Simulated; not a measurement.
**Molecular dynamics, with input and output: SnH$_{5}$F (part 1 of 5)**

- system: SnH$_{5}$F
- method: RKS PBE0-D4/def2-SVP

It belongs to a series of runs on one base structure; here: dynamics from the highest image of the converged band. Figures and captions count atoms from 1; the log counts them from 0 in places.

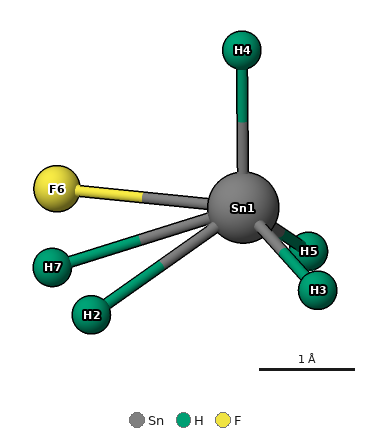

Fig. 1: The structure as given in the input (ball-and-stick view, seen at a tilt; atoms are numbered from 1 in the order of the input). Sticks mark near contacts. Bond lengths as drawn: F–Sn 2.19 Å and H–Sn 1.70 to 2.11 Å.

Input file
```yaml
crystal:
  periodic: [false, false, false]
  atoms:
    - { symbol: Sn, position_ang: [-0.210924, 0.0, -0.148127] }
    - { symbol: H, position_ang: [-0.036018, 0.0, 1.913728] }
    - { symbol: H, position_ang: [1.507682, 0.0, -0.012836] }
    - { symbol: H, position_ang: [-0.705061, 1.461738, -0.870399] }
    - { symbol: H, position_ang: [-0.705061, -1.461738, -0.870399] }
    - { symbol: F, position_ang: [-2.001978, 0.0, 1.10797] }
    - { symbol: H, position_ang: [-0.989938, 0.0, 1.809362] }
basis:
  gaussian: { orbitals: def2-SVP }
hamiltonian:
  xc: pbe0
  dispersion: d4
md:
  timestep: 0.5
  n_steps: 200
  ensemble: nve
  temperature: 100.0
  initial_velocities: maxwell_boltzmann
  seed: 9555
```

Machine: 1 thread of Arm Neoverse V2, 24 GiB of memory available, shared host.

Command:
```bash
dft run input.yaml --threads 1 --pin off --max-ram 2048MiB --backend cpu --events-out ev --progress --plain --runs-dir out
```

The program's output
```
Engine: dft, aarch64-unknown-linux-gnu
Functional definition: PBE0
  parameter a = 0.25
  parameter kappa = 0.804
  parameter beta = 0.06672455060314922
  exchange = (1 - a)*pbe_x(kappa = kappa, mu = beta*pi^2/3) + a*exact_x
  correlation = pbe_c(beta = beta)
780 factors; integrals over basis functions are off by at most 4.9e-4 eV
mean field evaluation 1: about -8620.9471 eV, gradient 3.1e1 eV
mean field evaluation 2: about -8616.6601 eV, gradient 6.1e1 eV
mean field evaluation 4: about -8622.5862 eV, gradient 1.0e0 eV
mean field evaluation 8: about -8622.6048 eV, gradient 7.1e-3 eV
mean field -8622.60481584 eV, -316.8748823707 hartree, gradient 3.1e-5 eV, S^2 0.000000; 0 other end points of the search recorded, 0 dependent functions left out
the calculation of the forces begins
reference -8622.60484399 eV, -316.8748834052 hartree; 18, 18 occupied and 47, 47 virtual orbitals, 780 factors
md step     0: t =     0.00 fs  T =   100.0 K  F+E_penalty+E_count = -8622.67830335 eV  E_kin = 0.064630 eV  conserved = -8622.61367335 eV  (24 SCF iters)
these checks for a lower state are left out or cut short: starts, cluster_reference, orbital_swaps, neighbouring_geometries, increment
780 factors; integrals over basis functions are off by at most 4.9e-4 eV
mean field evaluation 16: about -8622.6036 eV, gradient 4.5e-1 eV
mean field -8622.60382073 eV, -316.8748458010 hartree, gradient 9.0e-6 eV, S^2 0.000000; 0 other end points of the search recorded, 0 dependent functions left out
the calculation of the forces begins
reference -8622.60384888 eV, -316.8748468357 hartree; 18, 18 occupied and 47, 47 virtual orbitals, 780 factors
md step     1: t =     0.50 fs  T =    98.6 K  F+E_penalty+E_count = -8622.67740337 eV  E_kin = 0.063736 eV  conserved = -8622.61366695 eV  (22 SCF iters)
[... from here on the SCF iterations and repeated set-up lines of each step are left out, up to the last step ...]
md step     2: t =     1.00 fs  T =    94.7 K  F+E_penalty+E_count = -8622.67482720 eV  E_kin = 0.061178 eV  conserved = -8622.61364968 eV  (22 SCF iters)
md step     3: t =     1.50 fs  T =    88.5 K  F+E_penalty+E_count = -8622.67084962 eV  E_kin = 0.057226 eV  conserved = -8622.61362392 eV  (22 SCF iters)
md step     4: t =     2.00 fs  T =    80.9 K  F+E_penalty+E_count = -8622.66588036 eV  E_kin = 0.052287 eV  conserved = -8622.61359290 eV  (21 SCF iters)
md step     5: t =     2.50 fs  T =    72.5 K  F+E_penalty+E_count = -8622.66041268 eV  E_kin = 0.046852 eV  conserved = -8622.61356039 eV  (21 SCF iters)
md step     6: t =     3.00 fs  T =    64.1 K  F+E_penalty+E_count = -8622.65496570 eV  E_kin = 0.041436 eV  conserved = -8622.61352973 eV  (21 SCF iters)
md step     7: t =     3.50 fs  T =    56.5 K  F+E_penalty+E_count = -8622.65002906 eV  E_kin = 0.036525 eV  conserved = -8622.61350406 eV  (21 SCF iters)
md step     8: t =     4.00 fs  T =    50.3 K  F+E_penalty+E_count = -8622.64601278 eV  E_kin = 0.032527 eV  conserved = -8622.61348585 eV  (21 SCF iters)
md step     9: t =     4.50 fs  T =    46.0 K  F+E_penalty+E_count = -8622.64320770 eV  E_kin = 0.029731 eV  conserved = -8622.61347677 eV  (21 SCF iters)
md step    10: t =     5.00 fs  T =    43.8 K  F+E_penalty+E_count = -8622.64175878 eV  E_kin = 0.028281 eV  conserved = -8622.61347758 eV  (21 SCF iters)
md step    11: t =     5.50 fs  T =    43.6 K  F+E_penalty+E_count = -8622.64165313 eV  E_kin = 0.028165 eV  conserved = -8622.61348807 eV  (22 SCF iters)
md step    12: t =     6.00 fs  T =    45.2 K  F+E_penalty+E_count = -8622.64272396 eV  E_kin = 0.029217 eV  conserved = -8622.61350704 eV  (22 SCF iters)
md step    13: t =     6.50 fs  T =    48.2 K  F+E_penalty+E_count = -8622.64467071 eV  E_kin = 0.031138 eV  conserved = -8622.61353232 eV  (22 SCF iters)
md step    14: t =     7.00 fs  T =    51.9 K  F+E_penalty+E_count = -8622.64709466 eV  E_kin = 0.033534 eV  conserved = -8622.61356088 eV  (22 SCF iters)
md step    15: t =     7.50 fs  T =    55.6 K  F+E_penalty+E_count = -8622.64954820 eV  E_kin = 0.035959 eV  conserved = -8622.61358904 eV  (22 SCF iters)
md step    16: t =     8.00 fs  T =    58.8 K  F+E_penalty+E_count = -8622.65159412 eV  E_kin = 0.037981 eV  conserved = -8622.61361276 eV  (22 SCF iters)
md step    17: t =     8.50 fs  T =    60.7 K  F+E_penalty+E_count = -8622.65286973 eV  E_kin = 0.039242 eV  conserved = -8622.61362821 eV  (22 SCF iters)
md step    18: t =     9.00 fs  T =    61.1 K  F+E_penalty+E_count = -8622.65314767 eV  E_kin = 0.039516 eV  conserved = -8622.61363204 eV  (22 SCF iters)
md step    19: t =     9.50 fs  T =    60.0 K  F+E_penalty+E_count = -8622.65238462 eV  E_kin = 0.038762 eV  conserved = -8622.61362271 eV  (22 SCF iters)
md step    20: t =    10.00 fs  T =    57.5 K  F+E_penalty+E_count = -8622.65074416 eV  E_kin = 0.037143 eV  conserved = -8622.61360085 eV  (22 SCF iters)
md step    21: t =    10.50 fs  T =    54.2 K  F+E_penalty+E_count = -8622.64858380 eV  E_kin = 0.035014 eV  conserved = -8622.61356986 eV  (22 SCF iters)
md step    22: t =    11.00 fs  T =    50.9 K  F+E_penalty+E_count = -8622.64639991 eV  E_kin = 0.032864 eV  conserved = -8622.61353555 eV  (23 SCF iters)
md step    23: t =    11.50 fs  T =    48.3 K  F+E_penalty+E_count = -8622.64473618 eV  E_kin = 0.031231 eV  conserved = -8622.61350504 eV  (22 SCF iters)
md step    24: t =    12.00 fs  T =    47.3 K  F+E_penalty+E_count = -8622.64407338 eV  E_kin = 0.030588 eV  conserved = -8622.61348502 eV  (22 SCF iters)
md step    25: t =    12.50 fs  T =    48.3 K  F+E_penalty+E_count = -8622.64472705 eV  E_kin = 0.031247 eV  conserved = -8622.61347966 eV  (22 SCF iters)
md step    26: t =    13.00 fs  T =    51.5 K  F+E_penalty+E_count = -8622.64678204 eV  E_kin = 0.033292 eV  conserved = -8622.61348984 eV  (22 SCF iters)
md step    27: t =    13.50 fs  T =    56.6 K  F+E_penalty+E_count = -8622.65008036 eV  E_kin = 0.036568 eV  conserved = -8622.61351263 eV  (22 SCF iters)
md step    28: t =    14.00 fs  T =    63.0 K  F+E_penalty+E_count = -8622.65426631 eV  E_kin = 0.040724 eV  conserved = -8622.61354236 eV  (22 SCF iters)
md step    29: t =    14.50 fs  T =    70.1 K  F+E_penalty+E_count = -8622.65887417 eV  E_kin = 0.045302 eV  conserved = -8622.61357224 eV  (22 SCF iters)
md step    30: t =    15.00 fs  T =    77.1 K  F+E_penalty+E_count = -8622.66343451 eV  E_kin = 0.049839 eV  conserved = -8622.61359574 eV  (22 SCF iters)
md step    31: t =    15.50 fs  T =    83.5 K  F+E_penalty+E_count = -8622.66757521 eV  E_kin = 0.053967 eV  conserved = -8622.61360822 eV  (22 SCF iters)
md step    32: t =    16.00 fs  T =    89.0 K  F+E_penalty+E_count = -8622.67109664 eV  E_kin = 0.057490 eV  conserved = -8622.61360705 eV  (28 SCF iters)
md step    33: t =    16.50 fs  T =    93.5 K  F+E_penalty+E_count = -8622.67401298 eV  E_kin = 0.060421 eV  conserved = -8622.61359202 eV  (28 SCF iters)
md step    34: t =    17.00 fs  T =    97.5 K  F+E_penalty+E_count = -8622.67655674 eV  E_kin = 0.062992 eV  conserved = -8622.61356493 eV  (28 SCF iters)
md step    35: t =    17.50 fs  T =   101.5 K  F+E_penalty+E_count = -8622.67915146 eV  E_kin = 0.065622 eV  conserved = -8622.61352917 eV  (28 SCF iters)
md step    36: t =    18.00 fs  T =   106.6 K  F+E_penalty+E_count = -8622.68235853 eV  E_kin = 0.068869 eV  conserved = -8622.61348929 eV  (27 SCF iters)
md step    37: t =    18.50 fs  T =   113.5 K  F+E_penalty+E_count = -8622.68680596 eV  E_kin = 0.073355 eV  conserved = -8622.61345076 eV  (28 SCF iters)
md step    38: t =    19.00 fs  T =   123.3 K  F+E_penalty+E_count = -8622.69310485 eV  E_kin = 0.079685 eV  conserved = -8622.61341965 eV  (28 SCF iters)
md step    39: t =    19.50 fs  T =   136.7 K  F+E_penalty+E_count = -8622.70175842 eV  E_kin = 0.088356 eV  conserved = -8622.61340220 eV  (28 SCF iters)
md step    40: t =    20.00 fs  T =   154.2 K  F+E_penalty+E_count = -8622.71306738 eV  E_kin = 0.099662 eV  conserved = -8622.61340531 eV  (28 SCF iters)
md step    41: t =    20.50 fs  T =   175.8 K  F+E_penalty+E_count = -8622.72703565 eV  E_kin = 0.113601 eV  conserved = -8622.61343441 eV  (23 SCF iters)
md step    42: t =    21.00 fs  T =   200.9 K  F+E_penalty+E_count = -8622.74330925 eV  E_kin = 0.129821 eV  conserved = -8622.61348796 eV  (28 SCF iters)
md step    43: t =    21.50 fs  T =   228.5 K  F+E_penalty+E_count = -8622.76122309 eV  E_kin = 0.147672 eV  conserved = -8622.61355147 eV  (28 SCF iters)
md step    44: t =    22.00 fs  T =   257.5 K  F+E_penalty+E_count = -8622.78003578 eV  E_kin = 0.166439 eV  conserved = -8622.61359674 eV  (28 SCF iters)
md step    45: t =    22.50 fs  T =   287.4 K  F+E_penalty+E_count = -8622.79935428 eV  E_kin = 0.185764 eV  conserved = -8622.61359049 eV  (28 SCF iters)
md step    46: t =    23.00 fs  T =   318.9 K  F+E_penalty+E_count = -8622.81960187 eV  E_kin = 0.206086 eV  conserved = -8622.61351599 eV  (28 SCF iters)
md step    47: t =    23.50 fs  T =   354.0 K  F+E_penalty+E_count = -8622.84220607 eV  E_kin = 0.228808 eV  conserved = -8622.61339852 eV  (29 SCF iters)
md step    48: t =    24.00 fs  T =   395.8 K  F+E_penalty+E_count = -8622.86914683 eV  E_kin = 0.255836 eV  conserved = -8622.61331039 eV  (28 SCF iters)
md step    49: t =    24.50 fs  T =   446.4 K  F+E_penalty+E_count = -8622.90184203 eV  E_kin = 0.288512 eV  conserved = -8622.61333014 eV  (28 SCF iters)
md step    50: t =    25.00 fs  T =   505.2 K  F+E_penalty+E_count = -8622.93999747 eV  E_kin = 0.326521 eV  conserved = -8622.61347667 eV  (28 SCF iters, 3 dispersion substeps)
md step    51: t =    25.50 fs  T =   568.9 K  F+E_penalty+E_count = -8622.98136536 eV  E_kin = 0.367682 eV  conserved = -8622.61368309 eV  (28 SCF iters, 3 dispersion substeps)
md step    52: t =    26.00 fs  T =   632.7 K  F+E_penalty+E_count = -8623.02276693 eV  E_kin = 0.408924 eV  conserved = -8622.61384303 eV  (28 SCF iters, 3 dispersion substeps)
md step    53: t =    26.50 fs  T =   692.9 K  F+E_penalty+E_count = -8623.06170702 eV  E_kin = 0.447823 eV  conserved = -8622.61388379 eV  (28 SCF iters, 3 dispersion substeps)
md step    54: t =    27.00 fs  T =   748.4 K  F+E_penalty+E_count = -8623.09750780 eV  E_kin = 0.483706 eV  conserved = -8622.61380159 eV  (28 SCF iters, 3 dispersion substeps)
md step    55: t =    27.50 fs  T =   801.1 K  F+E_penalty+E_count = -8623.13139608 eV  E_kin = 0.517748 eV  conserved = -8622.61364806 eV  (28 SCF iters, 3 dispersion substeps)
md step    56: t =    28.00 fs  T =   854.4 K  F+E_penalty+E_count = -8623.16571503 eV  E_kin = 0.552220 eV  conserved = -8622.61349496 eV  (28 SCF iters, 3 dispersion substeps)
md step    57: t =    28.50 fs  T =   912.0 K  F+E_penalty+E_count = -8623.20280673 eV  E_kin = 0.589400 eV  conserved = -8622.61340638 eV  (28 SCF iters, 3 dispersion substeps)
md step    58: t =    29.00 fs  T =   975.7 K  F+E_penalty+E_count = -8623.24403477 eV  E_kin = 0.630610 eV  conserved = -8622.61342470 eV  (24 SCF iters, 3 dispersion substeps)
md step    59: t =    29.50 fs  T =  1045.3 K  F+E_penalty+E_count = -8623.28915246 eV  E_kin = 0.675591 eV  conserved = -8622.61356109 eV  (28 SCF iters, 3 dispersion substeps)
md step    60: t =    30.00 fs  T =  1117.7 K  F+E_penalty+E_count = -8623.33614162 eV  E_kin = 0.722362 eV  conserved = -8622.61377913 eV  (28 SCF iters, 3 dispersion substeps)
md step    61: t =    30.50 fs  T =  1188.0 K  F+E_penalty+E_count = -8623.38178911 eV  E_kin = 0.767805 eV  conserved = -8622.61398451 eV  (28 SCF iters, 3 dispersion substeps)
md step    62: t =    31.00 fs  T =  1251.9 K  F+E_penalty+E_count = -8623.42316547 eV  E_kin = 0.809114 eV  conserved = -8622.61405142 eV  (28 SCF iters, 3 dispersion substeps)
md step    63: t =    31.50 fs  T =  1308.4 K  F+E_penalty+E_count = -8623.45951964 eV  E_kin = 0.845612 eV  conserved = -8622.61390723 eV  (28 SCF iters, 3 dispersion substeps)
md step    64: t =    32.00 fs  T =  1361.0 K  F+E_penalty+E_count = -8623.49325008 eV  E_kin = 0.879615 eV  conserved = -8622.61363484 eV  (28 SCF iters, 3 dispersion substeps)
md step    65: t =    32.50 fs  T =  1415.9 K  F+E_penalty+E_count = -8623.52853758 eV  E_kin = 0.915077 eV  conserved = -8622.61346044 eV  (28 SCF iters, 3 dispersion substeps)
md step    66: t =    33.00 fs  T =  1476.7 K  F+E_penalty+E_count = -8623.56797304 eV  E_kin = 0.954412 eV  conserved = -8622.61356147 eV  (28 SCF iters, 3 dispersion substeps)
md step    67: t =    33.50 fs  T =  1541.3 K  F+E_penalty+E_count = -8623.61000208 eV  E_kin = 0.996126 eV  conserved = -8622.61387618 eV  (28 SCF iters, 3 dispersion substeps)
md step    68: t =    34.00 fs  T =  1602.5 K  F+E_penalty+E_count = -8623.64984554 eV  E_kin = 1.035682 eV  conserved = -8622.61416371 eV  (28 SCF iters, 3 dispersion substeps)
md step    69: t =    34.50 fs  T =  1653.7 K  F+E_penalty+E_count = -8623.68305333 eV  E_kin = 1.068818 eV  conserved = -8622.61423527 eV  (28 SCF iters, 3 dispersion substeps)
md step    70: t =    35.00 fs  T =  1693.2 K  F+E_penalty+E_count = -8623.70839581 eV  E_kin = 1.094314 eV  conserved = -8622.61408142 eV  (28 SCF iters, 3 dispersion substeps)
md step    71: t =    35.50 fs  T =  1724.1 K  F+E_penalty+E_count = -8623.72812017 eV  E_kin = 1.114297 eV  conserved = -8622.61382281 eV  (28 SCF iters, 3 dispersion substeps)
md step    72: t =    36.00 fs  T =  1752.4 K  F+E_penalty+E_count = -8623.74616729 eV  E_kin = 1.132566 eV  conserved = -8622.61360096 eV  (28 SCF iters, 3 dispersion substeps)
md step    73: t =    36.50 fs  T =  1783.2 K  F+E_penalty+E_count = -8623.76596845 eV  E_kin = 1.152455 eV  conserved = -8622.61351309 eV  (28 SCF iters, 3 dispersion substeps)
md step    74: t =    37.00 fs  T =  1818.5 K  F+E_penalty+E_count = -8623.78891466 eV  E_kin = 1.175322 eV  conserved = -8622.61359276 eV  (28 SCF iters, 3 dispersion substeps)
md step    75: t =    37.50 fs  T =  1856.7 K  F+E_penalty+E_count = -8623.81381150 eV  E_kin = 1.200000 eV  conserved = -8622.61381101 eV  (28 SCF iters, 3 dispersion substeps)
md step    76: t =    38.00 fs  T =  1892.7 K  F+E_penalty+E_count = -8623.83734653 eV  E_kin = 1.223278 eV  conserved = -8622.61406855 eV  (23 SCF iters, 3 dispersion substeps)
md step    77: t =    38.50 fs  T =  1920.9 K  F+E_penalty+E_count = -8623.85566710 eV  E_kin = 1.241453 eV  conserved = -8622.61421406 eV  (28 SCF iters, 3 dispersion substeps)
md step    78: t =    39.00 fs  T =  1938.1 K  F+E_penalty+E_count = -8623.86672879 eV  E_kin = 1.252606 eV  conserved = -8622.61412271 eV  (28 SCF iters, 3 dispersion substeps)
md step    79: t =    39.50 fs  T =  1946.9 K  F+E_penalty+E_count = -8623.87211235 eV  E_kin = 1.258290 eV  conserved = -8622.61382284 eV  (28 SCF iters, 3 dispersion substeps)
md step    80: t =    40.00 fs  T =  1954.1 K  F+E_penalty+E_count = -8623.87645545 eV  E_kin = 1.262914 eV  conserved = -8622.61354162 eV  (28 SCF iters, 3 dispersion substeps)
md step    81: t =    40.50 fs  T =  1965.7 K  F+E_penalty+E_count = -8623.88399427 eV  E_kin = 1.270456 eV  conserved = -8622.61353796 eV  (28 SCF iters, 3 dispersion substeps)
md step    82: t =    41.00 fs  T =  1982.0 K  F+E_penalty+E_count = -8623.89477594 eV  E_kin = 1.280939 eV  conserved = -8622.61383696 eV  (28 SCF iters, 3 dispersion substeps)
md step    83: t =    41.50 fs  T =  1996.1 K  F+E_penalty+E_count = -8623.90430133 eV  E_kin = 1.290102 eV  conserved = -8622.61419896 eV  (28 SCF iters, 3 dispersion substeps)
md step    84: t =    42.00 fs  T =  2000.1 K  F+E_penalty+E_count = -8623.90702503 eV  E_kin = 1.292658 eV  conserved = -8622.61436709 eV  (28 SCF iters, 3 dispersion substeps)
md step    85: t =    42.50 fs  T =  1989.7 K  F+E_penalty+E_count = -8623.90022937 eV  E_kin = 1.285957 eV  conserved = -8622.61427258 eV  (28 SCF iters, 3 dispersion substeps)
md step    86: t =    43.00 fs  T =  1966.9 K  F+E_penalty+E_count = -8623.88520149 eV  E_kin = 1.271180 eV  conserved = -8622.61402151 eV  (28 SCF iters, 3 dispersion substeps)
md step    87: t =    43.50 fs  T =  1937.1 K  F+E_penalty+E_count = -8623.86572561 eV  E_kin = 1.251955 eV  conserved = -8622.61377038 eV  (28 SCF iters, 3 dispersion substeps)
md step    88: t =    44.00 fs  T =  1906.3 K  F+E_penalty+E_count = -8623.84567123 eV  E_kin = 1.232037 eV  conserved = -8622.61363462 eV  (28 SCF iters, 3 dispersion substeps)
md step    89: t =    44.50 fs  T =  1877.6 K  F+E_penalty+E_count = -8623.82715022 eV  E_kin = 1.213487 eV  conserved = -8622.61366339 eV  (28 SCF iters, 3 dispersion substeps)
md step    90: t =    45.00 fs  T =  1850.4 K  F+E_penalty+E_count = -8623.80974528 eV  E_kin = 1.195911 eV  conserved = -8622.61383451 eV  (28 SCF iters, 3 dispersion substeps)
md step    91: t =    45.50 fs  T =  1820.8 K  F+E_penalty+E_count = -8623.79084688 eV  E_kin = 1.176789 eV  conserved = -8622.61405802 eV  (28 SCF iters, 3 dispersion substeps)
md step    92: t =    46.00 fs  T =  1783.8 K  F+E_penalty+E_count = -8623.76709102 eV  E_kin = 1.152902 eV  conserved = -8622.61418884 eV  (28 SCF iters, 3 dispersion substeps)
md step    93: t =    46.50 fs  T =  1736.9 K  F+E_penalty+E_count = -8623.73663685 eV  E_kin = 1.122545 eV  conserved = -8622.61409223 eV  (23 SCF iters, 3 dispersion substeps)
md step    94: t =    47.00 fs  T =  1682.5 K  F+E_penalty+E_count = -8623.70117307 eV  E_kin = 1.087410 eV  conserved = -8622.61376356 eV  (28 SCF iters, 3 dispersion substeps)
md step    95: t =    47.50 fs  T =  1628.4 K  F+E_penalty+E_count = -8623.66583704 eV  E_kin = 1.052434 eV  conserved = -8622.61340283 eV  (28 SCF iters, 3 dispersion substeps)
md step    96: t =    48.00 fs  T =  1582.6 K  F+E_penalty+E_count = -8623.63611612 eV  E_kin = 1.022827 eV  conserved = -8622.61328873 eV  (28 SCF iters, 3 dispersion substeps)
md step    97: t =    48.50 fs  T =  1547.7 K  F+E_penalty+E_count = -8623.61375014 eV  E_kin = 1.000247 eV  conserved = -8622.61350284 eV  (28 SCF iters, 3 dispersion substeps)
md step    98: t =    49.00 fs  T =  1519.0 K  F+E_penalty+E_count = -8623.59555568 eV  E_kin = 0.981717 eV  conserved = -8622.61383831 eV  (28 SCF iters, 3 dispersion substeps)
md step    99: t =    49.50 fs  T =  1489.1 K  F+E_penalty+E_count = -8623.57643237 eV  E_kin = 0.962410 eV  conserved = -8622.61402194 eV  (28 SCF iters, 3 dispersion substeps)
md step   100: t =    50.00 fs  T =  1453.7 K  F+E_penalty+E_count = -8623.55346975 eV  E_kin = 0.939526 eV  conserved = -8622.61394362 eV  (28 SCF iters, 3 dispersion substeps)
md step   101: t =    50.50 fs  T =  1414.2 K  F+E_penalty+E_count = -8623.52769634 eV  E_kin = 0.914007 eV  conserved = -8622.61368979 eV  (28 SCF iters, 3 dispersion substeps)
md step   102: t =    51.00 fs  T =  1376.3 K  F+E_penalty+E_count = -8623.50291625 eV  E_kin = 0.889499 eV  conserved = -8622.61341770 eV  (28 SCF iters, 3 dispersion substeps)
md step   103: t =    51.50 fs  T =  1346.2 K  F+E_penalty+E_count = -8623.48331040 eV  E_kin = 0.870055 eV  conserved = -8622.61325548 eV  (22 SCF iters, 3 dispersion substeps)
md step   104: t =    52.00 fs  T =  1327.8 K  F+E_penalty+E_count = -8623.47140115 eV  E_kin = 0.858137 eV  conserved = -8622.61326436 eV  (22 SCF iters, 3 dispersion substeps)
md step   105: t =    52.50 fs  T =  1320.8 K  F+E_penalty+E_count = -8623.46706117 eV  E_kin = 0.853626 eV  conserved = -8622.61343542 eV  (22 SCF iters, 3 dispersion substeps)
md step   106: t =    53.00 fs  T =  1321.3 K  F+E_penalty+E_count = -8623.46765536 eV  E_kin = 0.853967 eV  conserved = -8622.61368872 eV  (20 SCF iters, 3 dispersion substeps)
md step   107: t =    53.50 fs  T =  1323.6 K  F+E_penalty+E_count = -8623.46932904 eV  E_kin = 0.855447 eV  conserved = -8622.61388217 eV  (21 SCF iters, 3 dispersion substeps)
md step   108: t =    54.00 fs  T =  1323.5 K  F+E_penalty+E_count = -8623.46924835 eV  E_kin = 0.855381 eV  conserved = -8622.61386725 eV  (20 SCF iters, 3 dispersion substeps)
md step   109: t =    54.50 fs  T =  1321.7 K  F+E_penalty+E_count = -8623.46782637 eV  E_kin = 0.854219 eV  conserved = -8622.61360701 eV  (21 SCF iters, 3 dispersion substeps)
```

Cost: the PBE0-D4/def2-SVP dynamics run behind this (7 atoms in its input) took 5.7 min on one thread of Arm Neoverse V2. The machine was shared, so the time is rough. The program was a development build.
